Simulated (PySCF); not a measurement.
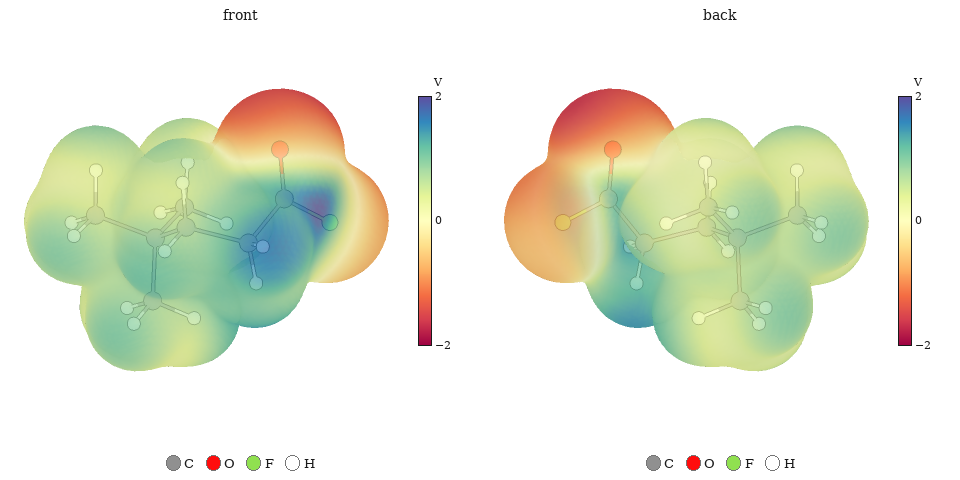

Figure 1: C7H13FO. The molecular electrostatic potential painted on the density surface at 0.004 e/bohr³, seen from the front and from behind; red is negative and blue positive.

Geometry: GFN2-xTB.

Computed with PBE0/pcSseg-1, SCF density, gas phase, non-relativistic in PySCF.

```xyz
22

C    -1.3602   -0.7698    0.9747
C    -0.7107    0.0342   -0.1552
C    -1.7841    0.8977   -0.8268
C    -0.1207   -0.9223   -1.1919
C     0.3673    0.9848    0.3992
C     1.5867    0.2933    1.0157
C     2.5641   -0.1558   -0.0161
O     2.8741    0.3337   -1.0428
F     3.1999   -1.3056    0.3842
H    -1.7458   -0.1074    1.7467
H    -0.6554   -1.4603    1.4309
H    -2.1893   -1.3558    0.5852
H    -2.5854    0.2743   -1.2162
H    -2.2126    1.6001   -0.1152
H    -1.3588    1.4627   -1.6529
H     0.6100   -1.5927   -0.7440
H    -0.9087   -1.5340   -1.6258
H     0.3655   -0.3704   -1.9928
H    -0.0934    1.6196    1.1583
H     0.7180    1.6306   -0.4082
H     2.1241    1.0109    1.6445
H     1.3050   -0.5484    1.6475
```

**Where is the surface potential most negative and most positive?**

The most negative region (about −1.6 V) lies over O8, the most positive (about +1.8 V) over the π face of C7. O8 is a likely acceptor of a hydrogen bond.

Run time: the PBE0/pcSseg-1 NMR shielding run behind this (22 atoms in its input) needed 54 s of wall time on one thread of Arm Neoverse V1, with a peak memory of 1 GiB. The host was shared with other jobs.
